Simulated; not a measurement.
# Ag/AlN/Ag: predicting the conductance of a thicker barrier

How it was computed: unnamed code, plane waves with PAW datasets, PBE. Interfaces are relaxed in a short slab (with D3(BJ) where the barrier is layered), set between ideal electrode layers that go on as semi-infinite leads, and the zero-bias conductance G at 300 K comes from T(E) on a typed mesh. The error is the largest of the program's estimates from energy step, mesh, the leads' potential steps and neutrality; its separate bound for narrow resonances between the energies solved isn't counted and can be far larger. The lower electrode is Ag (fcc 001), the upper Ag (fcc 001) and the barrier AlN (rock salt 001), on a net of side 2.878 Å; d is the distance between the electrodes' last planes.

What is known so far:

| planes in the barrier | d (Å) | G (S/m²) | error (%) | lead step (meV) |
| --- | --- | --- | --- | --- |
| 2 | 7.29 | 5.88e13 | 8 | 21 |
| 3 | 9.33 | 1.17e13 | 21 | 21 |
| 4 | 11.36 | 1.89e12 | 15 | 21 |
| 5 | 13.40 | 3.15e11 | 14 | 21 |

**Question.** A further run has 6 planes, d = 15.43 Å. Fit G ∝ exp(−βd) to the rows shown and predict its conductance.

Working: Take y = ln G: 31.71, 30.09, 28.27 and 26.48. The means are d = 10.35 Å and y = 29.14; Σ(Δd Δy) = −17.83 and Σ(Δd)² = 20.73, so the slope is −0.860 Å⁻¹ (β = 0.860 Å⁻¹). At d = 15.43 Å, y = 29.14 − 0.860 × 5.08 = 24.76, or G = 5.68e10 S/m².

**The withheld run.** The run gave 6.34e10 S/m², with an error estimate of 25 % and a lead step of 21 meV. The prediction is 0.895 times that, too low by 10 %. That lies within the runs' own error estimates, carried through the fit.

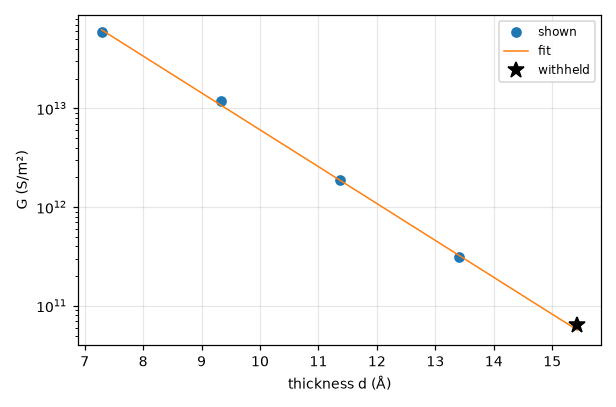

Fit and withheld run.

**Limits.** The interfaces are ideal, one cell wide, strained to a common net and relaxed from one registry with their symmetry kept. PBE's gaps are too small, so true decay constants are likely larger where the Fermi level lies deep in a gap. No spin-orbit coupling, phonons, disorder or image charges enter. The rows shown are chosen by tests on error estimates (under 100 to 120 %), lead steps (under 150 meV, though the program warns over 25), intact interfaces and, for fits, a steady trend in the rows shown; the data set holds 414 series of this kind, and not all pass.

Wall times in the study that this comes from, which may hold more runs than are used here (PBE, cutoff 420 eV), all on 4 threads of Arm Neoverse V2, shared host:

| run | formula | atoms | k-mesh | wall time |
| --- | --- | --- | --- | --- |
| cell relaxation | Ag | 2 | 12×12×7 | 3.3 s |
| relaxation of atoms | AlAg2N | 16 | 8×8×1 | 48 s |
| SCF and transmission | AlAg8N | 20 | 10×10×1 | 81 s |
| SCF and transmission | Al3Ag16N3 | 22 | 10×10×1 | 85 s |
| SCF and transmission | AlAg4N | 24 | 10×10×1 | 92 s |
| SCF and transmission | Al5Ag16N5 | 26 | 10×10×1 | 1.7 min |
| SCF and transmission | Al3Ag8N3 | 28 | 10×10×1 | 1.8 min |
